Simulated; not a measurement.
# AsPdF5: what the fields show

```xyz
7
Lattice="3.4315 0.0000 0.0000 0.0000 3.4315 0.0000 0.0000 0.0000 6.6329" Properties=species:S:1:pos:R:3 pbc="T T T"
As    0.0000    0.0000    3.3165
Pd    1.7158    1.7158    0.0000
F     0.0000    0.0000    0.0000
F     1.7158    0.0000    4.5248
F     0.0000    1.7158    4.5248
F     1.7158    0.0000    2.1081
F     0.0000    1.7158    2.1081
```

Space group P4/mmm; a cell that goes back to a database of computed crystals (as listed there, or changed since), not necessarily the ambient phase; started from the SiSnPd5-123 prototype, which need not be the ambient phase.

Theory: DFT, r2SCAN+rVV10, plane waves, PAW.

In a PAW calculation such maps are meaningful between the atoms, not at the nuclei.

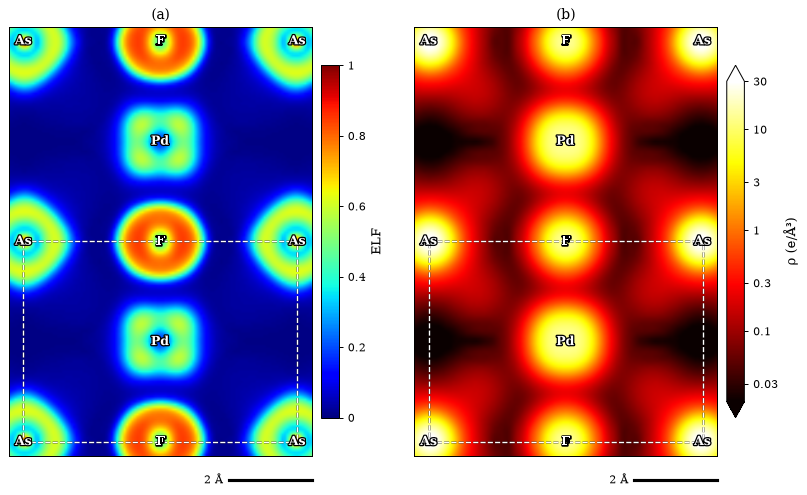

Figure 1. (a) ELF; (b) valence charge density (pseudo) on the (110) plane of the conventional cell.

Read the bonding off the picture.

Answer.
- The section cuts through As, Pd and F sites.
- Pd–F (2.43 Å): ρ at the midpoint is about 0.25 e/Å³; the ELF is about 0.05 at the midpoint (no shared electron pair shows on this line).
- Between the atoms the lowest density in this plane is 0.01 e/Å³.
- The features right at Pd lie inside the PAW spheres, where the map follows smoothed inner orbitals and isn't to be read closely.

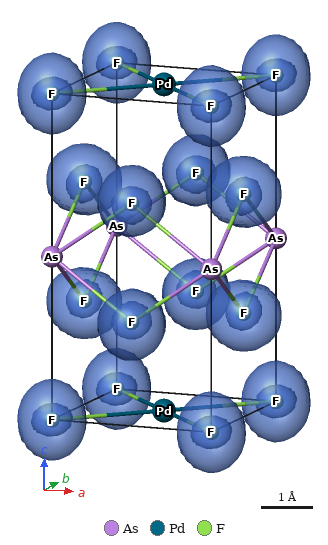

Figure 2. Isosurface of the ELF at 0.75 (blue), seen slightly off an axis. Only the valence region is drawn (cores and ρ < 0.01 e/Å³ removed). Sticks mark near contacts.

Identify the bonds, lone pairs and shells in this picture.

Answer. The ELF exceeds this value in five regions wrapped around F (the valence shell of each), counted in one cell of 7 atoms. Any copies at cell faces, edges or corners count once. Along the contacts the grid gives the following. As–F (2.10 Å): the ELF peaks at about 0.80 in the valence shell of F, 0.6 Å from its nucleus, and drops to about 0.30 between the two atoms.

Cost: the r2SCAN+rVV10 relaxation behind this (7 atoms in its input) took 24 s (wall time) on 4 threads of Arm Neoverse V1, with a peak memory of 0.73 GiB. Command: `dft run input.yaml --threads 4 --pin off --max-ram 4608MiB --backend cpu --events-out ev --progress --plain --runs-dir out`. The host was shared, so the time is rough. The program was a development build.
